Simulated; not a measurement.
The input:

```
crystal:
  lattice:
    - [3.967444, 0.0, 0.0]
    - [0.0, 3.967444, 0.0]
    - [0.0, 0.0, 9.575016]
  atoms:
    - { symbol: La, position: [0.0, 0.0, 0.0] }
    - { symbol: Bi, position: [0.5, 0.5, 0.7344] }
    - { symbol: Bi, position: [0.5, 0.5, 0.2656] }
    - { symbol: H, position: [0.5, 0.0, 0.847] }
    - { symbol: H, position: [0.0, 0.5, 0.847] }
    - { symbol: H, position: [0.5, 0.0, 0.153] }
    - { symbol: H, position: [0.0, 0.5, 0.153] }
    - { symbol: I, position: [0.0, 0.0, 0.5] }
  symmetry: { tolerance: 0.0003 }
kpoints:
  mp_grid: { grid: [9, 9, 4], shift: [0, 0, 0] }
  band_path:
    path:
      - [0.0, 0.0, 0.0]
      - [0.0, 0.5, 0.0]
      - [0.5, 0.5, 0.0]
      - [0.0, 0.0, 0.0]
      - [0.0, 0.0, 0.5]
      - [0.0, 0.5, 0.5]
      - [0.5, 0.5, 0.5]
      - [0.0, 0.0, 0.5]
      - [0.0, 0.5, 0.0]
      - [0.0, 0.5, 0.5]
      - [0.5, 0.5, 0.0]
    npoints: 6
magnetization:
  spin_polarized: false
scf:
  occupations: { method: methfessel_paxton, width: 0.0953 }
  lower_state_search: "off"
  max_iter: 200
hamiltonian:
  pseudopotentials: { kind: paw }
  xc: r2scan
basis:
  ecutwfc: 500
  fft_grid_basis: typed
output:
  forces: true
  stress: true
  eigenvalues: true
  bader: true
  populations: true
  elf: true
  write_potential: true
  volumetric_format: npy
  dos:
    e_range: [-12, 8]
    de: 0.05
    projected: { site_lists: { Bi: [Bi], H: [H], I: [I], La: [La] } }
checkpoint:
  read: saved_state
```

What does the calculation give for the electronic structure? The path is Γ–X–M–Γ–Z–R–A–Z–X–R–M.

A metal: bands cross the Fermi level along this path. The last band that the electron count would fill rises to 0.31 eV above the Fermi level between R and A, leaving holes there, and the next band dips to 0.34 eV below it between X and M, holding electrons: an overlap of 0.65 eV. At A the nearest levels lie 1.65 eV below and 1.01 eV above the Fermi level.

The structure was built from a prototype or by substitution, so it need not be a known phase. The atoms aren't at rest in this cell (largest force 1.1 eV/Å), so the relaxed material can differ. Spin-orbit coupling is left out, which matters for Bi.

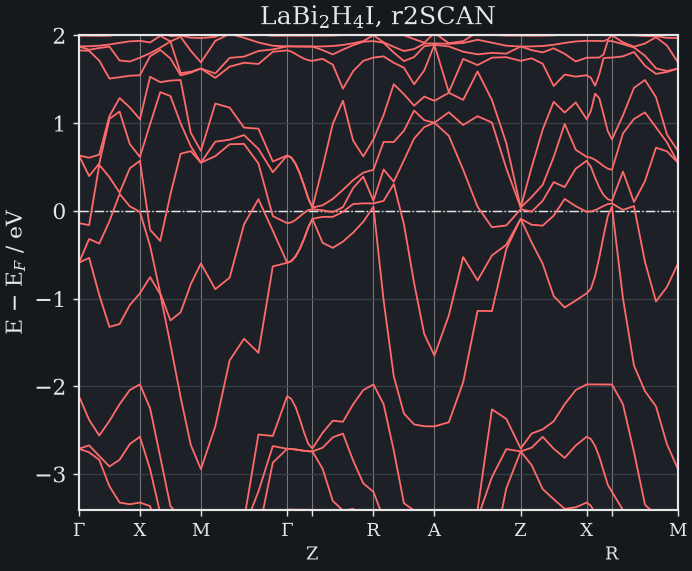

Band structure. Energies are counted from the Fermi level. The path runs straight from each named point to the next. The path has few k points, so lines between them are rough.

Time and hardware: the run behind this (8 atoms in its input) took 1.8 min (wall time) on one thread (processor not recorded). The program was a development build.
